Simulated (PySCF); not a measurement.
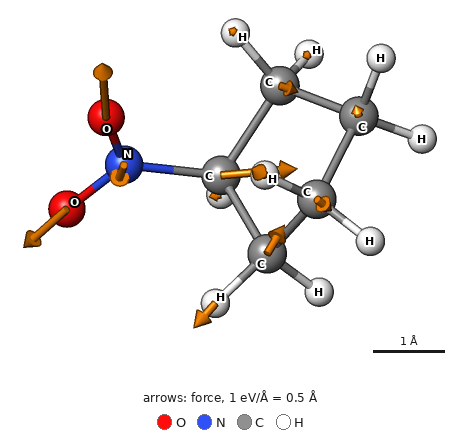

Starting geometry of C₅H₉NO₂ with the computed forces as orange arrows. The picture is a ball-and-stick view, seen at a tilt.

The start comes from GFN2-xTB. Its atoms were then displaced at random by about 0.01 Å.

The calculation used PySCF, PBE0-D3(BJ)/def2-SVP geometry optimisation, gas phase. 

**Is this structure relaxed? If not, where do the atoms go?**

It isn't relaxed: the largest force vector, on an O atom, is 2.69 eV/Å. The final displacements have little in common with the starting forces (cosine between the two patterns 0.15). Over 6 geometry steps the energy falls by 3.70 kcal/mol. The atom that moves furthest after the best rigid fit is an O atom (0.21 Å). Largest moves by element: O 0.21 Å, H 0.12 Å, C 0.05 Å, N 0.03 Å. Near-neighbour distances that change, for instance: C–N 1.453 → 1.507 Å, C–C 1.566 → 1.537 Å, N–O 1.182 → 1.211 Å, C–H 1.073 → 1.100 Å. Among the angles between lasting bonds that change: N–C–H 108.8° → 103.6°, O–N–C 120.6° → 117.8°, C–C–H 112.7° → 114.8°. The run took 81 s on 1 thread of Arm Neoverse V1, with other jobs on the host.
